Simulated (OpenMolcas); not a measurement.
# CdHClO (SMILES [OH][Cd][Cl]): levels of theory compared

Wanted: a comparison of 6 runs (HF/def2-SVP, TPSSh/STO-3G, BLYP/ANO-RCC-VDZ, PBE0/def2-SVP, MP2/STO-3G, CCSD/ANO-R0) of CdHClO. 

The calculation is run with OpenMolcas 26.06.

9 further runs of the same task are left out: 2 that didn't finish, 7 set aside as unsound or not needed.

### Step 1. Starting point

CdHClO: 4 atoms, total charge 0, spin state singlet. SMILES: `[OH][Cd][Cl]`. The coordinates come from a PBE0-D4/def2-TZVP relaxation.

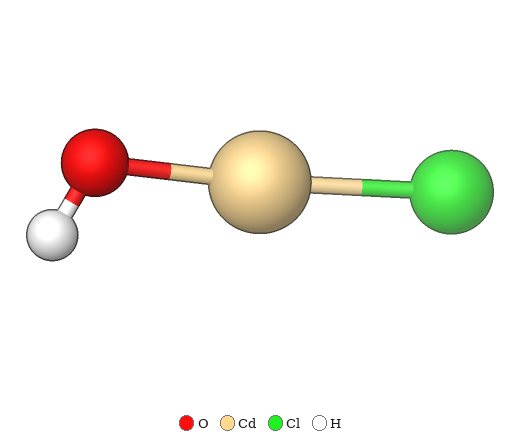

The structure, seen from a chosen angle (oxygen red, cadmium orange, chlorine green, hydrogen white).

### Step 2. Energy and forces at HF/def2-SVP (core potential) (run 1)

Input file mol.inp:

```
&GATEWAY
 BasLib = $CurrDir
 Coord
 4
 angstrom
 O       -0.942700       0.761800      -0.794900
 Cd       0.513700      -0.131900       0.165500
 Cl       2.287000      -1.071400       1.210400
 H       -1.802500       0.381100      -0.601200
 Basis = def2-SVP
 Group = NoSym

&SEWARD

&SCF
 Thresholds = 1e-10 1e-07 1e-07 1e-05
 PrOrbitals = 1 1

&ALASKA
```

The basis set def2-SVP is read from a file made from the Basis Set Exchange's data (not shown).

Command:

```
$ export MOLCAS_MEM=1860
$ pymolcas mol.inp > mol.log
```

Log:

```text
--- Start Module: gateway ---
[...]
--- Stop Module: gateway /rc=_RC_ALL_IS_WELL_ ---
[...]
      Basis functions           68
[...]
--- Start Module: scf ---
[...]
       Convergence after  14 Iterations
[...]
::    Total SCF energy                               -701.6130775638
[...]
      Total spin, S                                     0.0000000000
[...]
      Total electronic charge=   46.000000
      Total            charge=   -0.000000
[...]
      Dipole Moment (debye):
      Origin of the operator (angstrom)=    0.7330   -0.2407    0.2885
                   X= -1.8240E+00               Y= -5.9725E-01               Z=  2.3467E-01           Total=  1.9336E+00
      Quadrupole Moment (debye*angstrom):
[...]
--- Stop Module: scf /rc=_RC_ALL_IS_WELL_ ---
[...]
--- Start Module: alaska ---
[...]
 *              Molecular gradients               *
 **************************************************
  Irreducible representation: a
 ------------------------------------------------------------------------------------------
                              X                       Y                       Z
 ------------------------------------------------------------------------------------------
  O1                2.06185388333546E-02    8.10044423980116E-03   -3.78312683677073E-03
  CD2               3.92177319922471E-03   -5.00640069467817E-03    4.76328316677188E-03
  CL3              -1.12810089565656E-02    6.56665075594987E-03   -7.14112524216937E-03
  H4               -1.32593030759374E-02   -9.66069430107575E-03    6.16096891215479E-03
 ------------------------------------------------------------------------------------------
--- Stop Module: alaska /rc=_RC_ALL_IS_WELL_ ---
[...]
```

It took 4.2 s on 1 thread of Intel Xeon 6975P-C (Granite Rapids), shared host; peak memory 0.41 GiB.

### Step 3. Energy and gradient at TPSSh/STO-3G (run 2)

Input file test.input:

```
&GATEWAY
 BasLib
 $CurrDir
 Coord
 4
 angstrom
 O       -0.942700       0.761800      -0.794900
 Cd       0.513700      -0.131900       0.165500
 Cl       2.287000      -1.071400       1.210400
 H       -1.802500       0.381100      -0.601200
 Basis
 STO-3G
 Group
 NoSym

&SEWARD
 GridInput
 Grid=UltraFine
 End of Grid

&SCF
 KSDFT
 HYB_MGGA_XC_TPSSH
 Thresholds
 1e-10 1e-07 1e-07 1e-05
 PrOrbitals
 1 2

&ALASKA
```

The basis set STO-3G is read from a file made from the Basis Set Exchange's data (not shown).

Command:

```
$ export MOLCAS_MEM=1860
$ pymolcas test.input > test.log
```

Log:

```text
--- Start Module: gateway ---
[...]
--- Stop Module: gateway /rc=_RC_ALL_IS_WELL_ ---
[...]
      Basis functions           42
[...]
--- Start Module: scf ---
[...]
       Convergence after  12 Iterations
[...]
::    Total KS-DFT energy                           -5943.4529863724
[...]
      Total spin, S                                     0.0000000000
[...]
      Total electronic charge=   74.000000
      Total            charge=   -0.000000
[...]
      Dipole Moment (debye):
      Origin of the operator (angstrom)=    0.7330   -0.2407    0.2885
                   X= -2.7328E+00               Y=  5.8147E-01               Z= -8.8473E-01           Total=  2.9307E+00
      Quadrupole Moment (debye*angstrom):
[...]
--- Stop Module: scf /rc=_RC_ALL_IS_WELL_ ---
[...]
--- Start Module: alaska ---
[...]
 *              Molecular gradients               *
 **************************************************
  Irreducible representation: a
 ------------------------------------------------------------------------------------------
                              X                       Y                       Z
 ------------------------------------------------------------------------------------------
  O1               -1.15175263360122E-01   -1.40479296138416E-02   -4.99647958244154E-03
  CD2               3.16982330249242E-02   -1.23613855381457E-02    1.49646327134842E-02
  CL3               2.12633623553629E-02   -1.22957825224219E-02    1.33923670044176E-02
  H4                6.22136679798544E-02    3.87050976743859E-02   -2.33605201354722E-02
 ------------------------------------------------------------------------------------------
--- Stop Module: alaska /rc=_RC_ALL_IS_WELL_ ---
[...]
```

Wall time 6.6 s (1 thread of Intel Xeon 6975P-C (Granite Rapids), shared host); peak memory 0.38 GiB.

### Step 4. Energy and gradient at BLYP/ANO-RCC-VDZ (DKH2, PCM chlorobenzene) (run 3)

Input file mol.input:

```
&GATEWAY
 Coord
 4
 angstrom
 O       -0.942700       0.761800      -0.794900
 Cd       0.513700      -0.131900       0.165500
 Cl       2.287000      -1.071400       1.210400
 H       -1.802500       0.381100      -0.601200
 Basis
 ANO-RCC-VDZ
 Group
 NoSym
 RF-Input
 PCM-Model
 Solvent=chlorobenzene
 End of RF-Input

&SEWARD

&SCF
 KSDFT
 BLYP
 Thresholds
 1e-11 1e-08 1e-08 1e-06
 PrOrbitals
 1

&ALASKA
```

Command:

```
$ export MOLCAS_MEM=1860
$ pymolcas mol.input > mol.log
```

Log:

```text
--- Start Module: gateway ---
[...]
--- Stop Module: gateway /rc=_RC_ALL_IS_WELL_ ---
[...]
      Basis functions           60
[...]
--- Start Module: scf ---
[...]
       Convergence after  15 Iterations
[...]
::    Total KS-DFT energy                           -6130.6840034815
[...]
      Total spin, S                                     0.0000000000
[...]
      Total electronic charge=   74.000000
      Total            charge=   -0.000000
[...]
      Dipole Moment (debye):
      Origin of the operator (angstrom)=    0.7330   -0.2407    0.2885
                   X= -2.6295E+00               Y= -5.2573E-01               Z=  6.2704E-02           Total=  2.6823E+00
      Quadrupole Moment (debye*angstrom):
[...]
--- Stop Module: scf /rc=_RC_ALL_IS_WELL_ ---
[...]
--- Start Module: alaska ---
[...]
 *              Molecular gradients               *
 **************************************************
  Irreducible representation: a
 ------------------------------------------------------------------------------------------
                              X                       Y                       Z
 ------------------------------------------------------------------------------------------
  O1               -2.36645563724878E-02   -2.48487547274969E-02    1.73737176765769E-02
  CD2               8.97741612101832E-03   -4.62365929263964E-03    4.95576253776076E-03
  CL3              -2.67617439322692E-02    1.40620530818083E-02   -1.57107878477625E-02
  H4                4.38689732802171E-02    1.62284752771906E-02   -7.13142612681805E-03
 ------------------------------------------------------------------------------------------
--- Stop Module: alaska /rc=_RC_ALL_IS_WELL_ ---
[...]
```

Run time: 32 s. Hardware: 1 thread of Intel Xeon 6975P-C (Granite Rapids), shared host; peak memory 0.59 GiB.

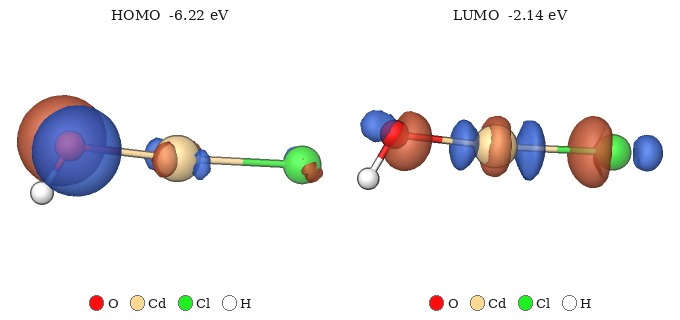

Frontier orbitals of this run, surfaces at ±0.2 Å^-3/2.

Runs 4 to 5 aren't shown in full; the table further down has their settings and results.

### Step 5. The energy at CCSD/ANO-R0 (sfX2C, Cholesky decomposition) (run 6)

Input file mol.xyz:

```xyz
4

O     -0.942700     0.761800    -0.794900
Cd     0.513700    -0.131900     0.165500
Cl     2.287000    -1.071400     1.210400
H     -1.802500     0.381100    -0.601200
```

Input file calc.input:

```
* CdClHO CCSD
>>> EXPORT MOLCAS_PRINT=2

&gateway
  coord
  mol.xyz
  basis
  ANO-R0
  group
  NoSym

&seward
  medium

&scf
  prorbitals
  1 2

&chcc
  frozen
  20
```

Command:

```
$ export MOLCAS_MEM=800
$ pymolcas calc.input > calc.log
```

Log:

```text
--- Start Module: gateway ---
[...]
--- Stop Module: gateway /rc=_RC_ALL_IS_WELL_ ---
[...]
      Basis functions           39
[...]
--- Start Module: scf ---
[...]
       Convergence after  13 Iterations
[...]
::    Total SCF energy                              -6127.3790691490
[...]
      Total spin, S                                     0.0000000000
[...]
      Total electronic charge=   74.000000
      Total            charge=   -0.000000
[...]
      Dipole Moment (debye):
      Origin of the operator (angstrom)=    0.7330   -0.2407    0.2885
                   X= -2.8439E+00               Y=  5.4002E-01               Z= -8.6621E-01           Total=  3.0216E+00
      Quadrupole Moment (debye*angstrom):
[...]
--- Stop Module: scf /rc=_RC_ALL_IS_WELL_ ---
--- Start Module: chcc ---
[...]
--- Stop Module: chcc /rc=_RC_ALL_IS_WELL_ ---
[...]
```

It took 7.8 s on 1 thread of Intel Xeon 6975P-C (Granite Rapids), shared host; peak memory 0.25 GiB.

### Step 6. Overview of the runs

```csv
run,level,integration grid,SCF convergence threshold,energy (Eh),dipole moment (D) of the reference,HOMO energy (eV),LUMO energy (eV),wall time
1,HF/def2-SVP (core potential),–,1e-10,-701.613078,1.93,-11.72,1.25,4.2 s
2,TPSSh/STO-3G,UltraFine,1e-10,-5943.452986,2.93,-2.82,3.08,6.6 s
3,"BLYP/ANO-RCC-VDZ (DKH2, PCM chlorobenzene)",–,1e-11,-6130.684003,2.68,-6.21,-2.14,32 s
4,PBE0/def2-SVP (core potential),UltraFine,1e-10,-703.353673,1.86,-8.00,-1.60,11 s
5,MP2/STO-3G,–,1e-10,-5940.771210,2.53,-8.36,7.67,1.5 s
6,"CCSD/ANO-R0 (sfX2C, Cholesky decomposition)",–,–,-6127.458441,3.02,-8.35,2.95,7.8 s
```

### Step 7. What came out

| quantity | value |
| --- | --- |
| run 6: total energy | -6127.45844 Eh |
| run 6: dipole moment (mean-field density) | 3.02 D |
| run 6: HOMO energy (Hartree–Fock orbitals) | -8.35 eV |
| run 6: LUMO energy (Hartree–Fock orbitals) | 2.95 eV |
| run 6: HOMO–LUMO gap (Hartree–Fock orbitals) | 11.30 eV |
| run 6: correlation energy (20 core orbitals frozen) | -79.4 mEh |

What this shows: Over runs 1, 2, 3, 4 the dipole moment (its size) runs from 1.86 D (PBE0/def2-SVP) to 2.93 D (TPSSh/STO-3G). The two ends differ in method and basis and core potential. Over runs 1, 2, 3, 4 the HOMO–LUMO gap runs from 4.08 eV (BLYP/ANO-RCC-VDZ) to 12.97 eV (HF/def2-SVP). The two ends differ in method and basis and solvent and Hamiltonian and core potential. Totals of different functionals can't be ranked against each other. Some runs of one species differ in core potentials or relativity; totals across that change don't compare. In runs 2, 5, 6 the basis is minimal, so the values are rough. In runs 2, 5 relativity is left out where basis or elements ask for it. All runs together took 63 s, the longest 32 s.
